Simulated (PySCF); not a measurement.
# C6H9FO: what the fields show

Input file:

```
{"job": {"kind": "uv", "xc": "CAM-B3LYP", "basis": "def2-SVPD", "nstates": 8, "ntriplets": 3}, "charge": 0, "multiplicity": 1}
F     -0.845504     2.032756    -0.206469
C     -0.732654     0.733978    -0.661094
C     -1.989172    -0.070054    -0.283642
O     -1.539515    -1.332373     0.147305
C     -0.315201    -1.122594     0.820598
C      0.386098    -0.018350     0.042429
C      1.599668     0.687633     0.562477
C      1.715471    -0.226212    -0.618956
H     -0.579480     0.810969    -1.742775
H     -2.678249    -0.223458    -1.113300
H     -2.504980     0.462537     0.529103
H     -0.500906    -0.802646     1.858351
H      0.228436    -2.067636     0.824867
H      2.002273     0.360742     1.509178
H      1.668401     1.752211     0.399796
H      1.874710     0.214273    -1.592047
H      2.203608    -1.179746    -0.485732
```

Command:

```sh
OMP_NUM_THREADS=1 python probes_run.py task.json out
```

Geometry: GFN2-xTB.

Theory: CAM-B3LYP/def2-SVPD, SCF density, gas phase in PySCF 2.14.0.

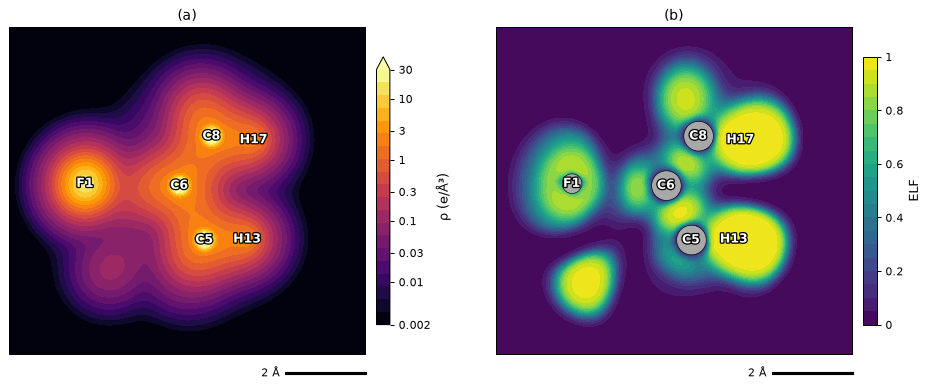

Figure 1. (a) electron density; (b) electron localisation function on the plane of atoms C5, C6 and C8. Grey discs cover the atomic cores in the ELF map.

### Interpret the plot.

- The plane passes through F, C and H nuclei.
- C–C (1.52 Å): ρ at the midpoint is about 1.7 e/Å³; the ELF peaks at about 0.95 between the atoms, as expected for a shared electron pair.
- C–H (1.09 Å): the density is about 2 e/Å³ at the midpoint; the ELF climbs to about 1 towards the hydrogen, as it does in any bond to H (an ordinary covalent bond to hydrogen).
- The ELF also peaks beside F1, away from the bonds: lone-pair regions.

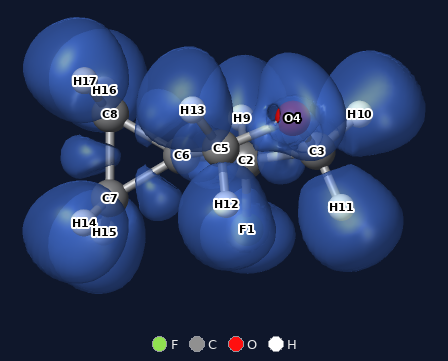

Figure 2. Isosurface of the ELF at 0.75 (blue), seen from one side. Core shells and regions of very low density are left out.

### Identify the bonds, lone pairs and shells in this picture.

At this value the surface marks out six regions between bonded C–C atoms (shared pairs), nine regions around hydrogen nuclei, one region on F in which the atom's valence shell and bonds are merged and one region on O in which the atom's valence shell and bonds are merged. Along the contacts the grid gives the following. C–F (1.38 Å): the ELF peaks at about 0.85 between the atoms; a shared but strongly polarised pair. C–O (1.41 Å): the ELF peaks at about 0.90 between the atoms: a polar covalent bond.

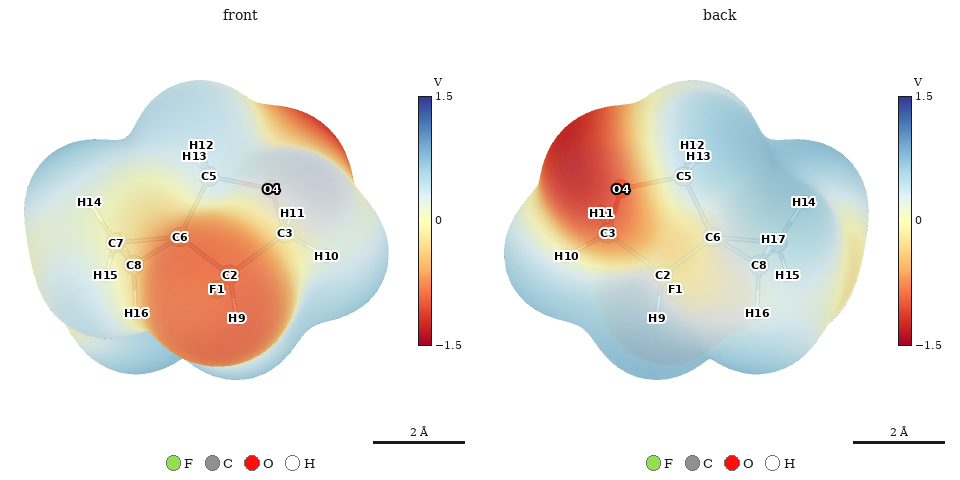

Figure 3. The electrostatic potential painted on the density surface at 0.001 e/bohr³, seen from the front and from behind; the colour scale runs from red (negative) to blue (positive).

### Describe the electrostatic potential map.

The most negative region (about −1.3 V) lies over O4, the most positive (about +0.7 V) over the C and H atoms. O4 is a likely acceptor of a hydrogen bond.

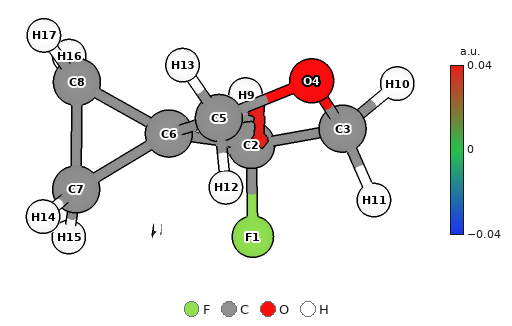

Figure 4. Non-covalent interaction (NCI) plot: the surface where the reduced density gradient is 0.4, for densities under 0.05 a.u., coloured by sign(λ₂)ρ; seen from one side.

### Identify the weak interactions.

Inside the ring or cage of C2, C3, O4, C5 and C6: steric crowding (red).

Time and hardware: the TDDFT CAM-B3LYP/def2-SVPD run behind this (17 atoms in its input) needed 2.1 min on one thread of Arm Neoverse N1, with a peak memory of 1 GiB. The host was shared with other jobs.
